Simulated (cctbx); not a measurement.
# Bonding in the diffraction of CsI

CsI, cubic, space group Pm3̄m (No. 221); a = 4.676 Å. Static structure factors of the conventional cell, from a PBE density from GPAW (a 450 eV cutoff and 4 × 4 × 4 k-points), are set against those of free spherical atoms at the same places. The geometry is the one relaxed with PBE.

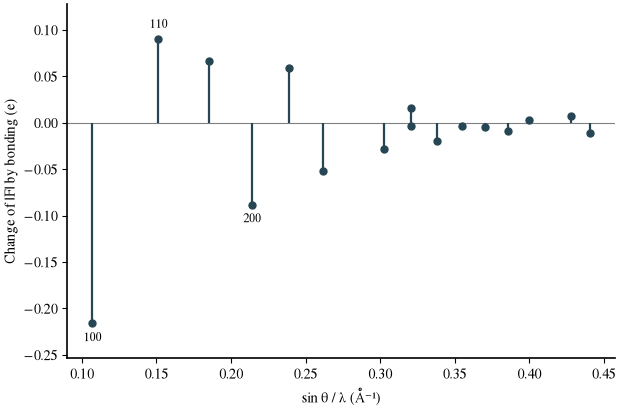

Among the reflections shown the largest change is on 100: |F| goes from 1.50 to 1.28 e, a change of −14.4 %. Past 0.30 Å⁻¹ no reflection shown changes by more than 0.03 e. The outer electrons, which bonding moves, are spread out in space, so they scatter to low angles; the compact cores rule the rest.

Unless a measurement is named, the values are calculated.

Wall times in the study that this comes from, which may hold more runs than are used here (CsI), on shared hosts:

| program | run | level | atoms | k-mesh | cutoff | hardware | wall time |
| --- | --- | --- | --- | --- | --- | --- | --- |
| GPAW | SCF and density | PBE | 2 | 4×4×4 | 450 eV | 4 MPI ranks of Arm Neoverse V2 | 4.5 s |
| cctbx | structure factors | – | – | – | – | 1 thread of Arm Neoverse V2 | 0.28 s |

Each time is that of one step. Some steps read the files of earlier runs, which need not all be listed here.
